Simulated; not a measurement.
```xyz
6
charge 0, multiplicity 1
Ga   -1.2518   -1.0530    2.3309
O    -1.4723    0.5606    0.6926
C    -1.3389    0.7723   -0.4876
H    -2.9259   -0.9493    2.3370
H    -1.2673   -0.0472   -1.2208
H    -1.2827    1.8028   -0.8727
```

What structure does this define?

It has 6 atoms: 1 carbon, 3 hydrogen, 1 gallium and 1 oxygen (CH3GaO). Judged by distances it falls into 2 fragments: GaH, CH2O. This geometry has C1 symmetry. Coordination: 1 C trigonal planar.

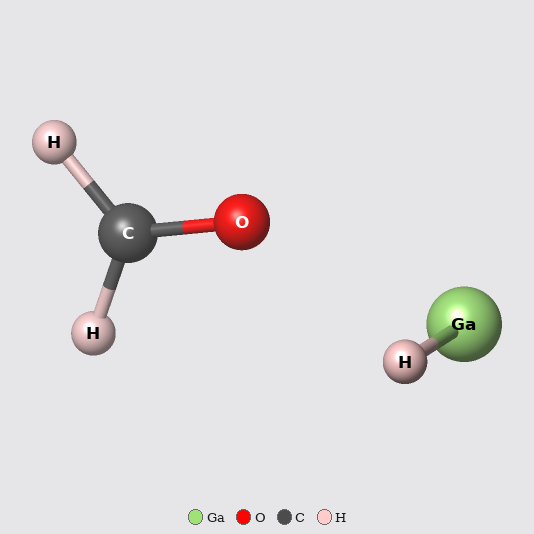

Source: calculation with the program.

Cost: a run of the MP2/def2-QZVPP calculation behind this (6 atoms in its input) needed 11 s (wall time) on 4 threads of Arm Neoverse V1. The host was shared, so the time is rough. The program was a development build.
